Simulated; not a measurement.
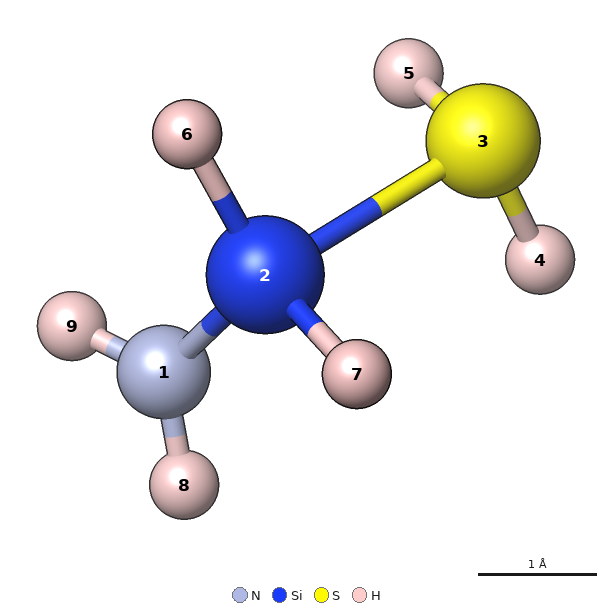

The species has charge +1 and is a spin singlet. The computed structure is the end point of a PBE0-D4/def2-TZVP optimisation. No frequency run is at hand to confirm it as a minimum.

Give the bond lengths.

| bond | length (Å) |
| --- | --- |
| N1–Si2 | 1.665 |
| N1–H8 | 1.009 |
| N1–H9 | 1.009 |
| Si2–S3 | 2.370 |
| Si2–H6 | 1.471 |
| Si2–H7 | 1.471 |
| S3–H4 | 1.349 |
| S3–H5 | 1.349 |

Cost: the PBE0-D4/def2-TZVP run behind this (9 atoms in its input) needed 24 s of wall time on 2 threads of Arm Neoverse V1. The host was shared, so the time is rough. The program was a development build.
